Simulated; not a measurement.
**C₂H₅OS···F: density, localisation and related maps**

```xyz
10

H    -0.6094   -1.7457    0.0455
O    -0.9613   -0.6586    0.1665
C     0.0264    0.1082   -0.0014
C    -0.2196    1.5704    0.1161
S     1.5870   -0.4647   -0.3474
H     1.0272   -1.8808   -0.2958
F     0.0720   -2.7153   -0.1373
H    -0.9880    1.8559   -0.6065
H     0.6837    2.1514   -0.0518
H    -0.6177    1.7791    1.1121
```

A transition-state structure; geometry: PBE0-D4/def2-TZVP.

Method: RKS PBE0-D4/def2-TZVPP.

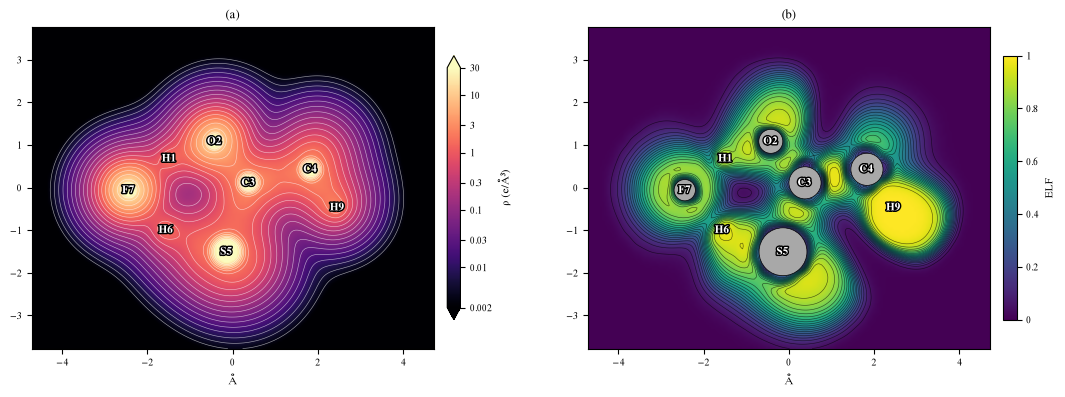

Figure 1. (a) total electron density; (b) ELF on the plane of atoms C3, S5 and H6. Grey discs cover the atomic cores in the ELF map.

What do the fields say about this system?

Answer. The plane passes through H, O, C, S and F nuclei. F7···H1 (1.20 Å): the density falls to about 1.1 e/Å³ on the way; the ELF climbs to about 0.90 towards the hydrogen, as it does in any bond to H. C–O (1.26 Å): ρ is about 3 e/Å³ halfway; the ELF peaks at about 0.85 between the atoms (a polar covalent bond). C–C (1.49 Å): ρ is about 1.8 e/Å³ halfway; the ELF peaks at about 0.95 between the atoms (a shared electron pair). C–S (1.70 Å): ρ at the midpoint is about 1.5 e/Å³; the ELF peaks at about 0.90 between the atoms; localised, covalent bonding. C–H (1.09 Å): the density is about 2 e/Å³ at the midpoint; the ELF climbs to about 1 towards the hydrogen (a covalent bond by its length). The ELF also peaks beside S5 and O2, away from the bonds: lone-pair regions.

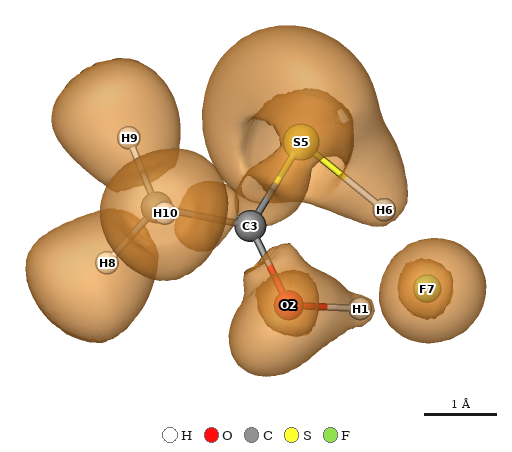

Figure 2. Isosurface of the ELF at 0.75 (orange), seen at a tilt. Core shells and regions of very low density are left out.

Where are the electrons localised?

Answer. The ELF exceeds this value in one region between bonded C–C atoms (shared pairs), three regions around hydrogen nuclei, one region wrapped around F (its valence shell), one joined region spread over several atoms (H, O), in which their bonds and any lone pairs are merged and one joined region spread over several atoms (H, S), in which their bonds and any lone pairs are merged.

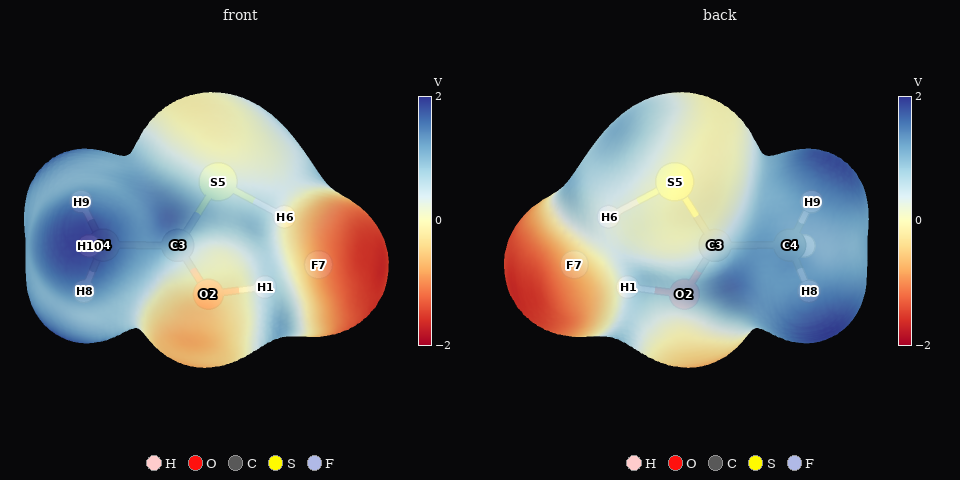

Figure 3. The molecular electrostatic potential painted on the density surface at 0.004 e/bohr³, seen from the front and from behind; the colour scale runs from red (negative) to blue (positive).

Describe the electrostatic potential map.

Answer. The most negative region (about −1.6 V) lies over F7, the most positive (about +2.0 V) over H8 and H10.

Run time: the PBE0-D4/def2-TZVPP run behind this (10 atoms in its input) took 1.7 s (wall time) on 4 threads of virtual AMD Turin. Command: `dft run in.yaml --threads 4 --pin off --events-out ev --progress --plain --max-ram 9574MiB`. The host was shared, and the program was a development build.
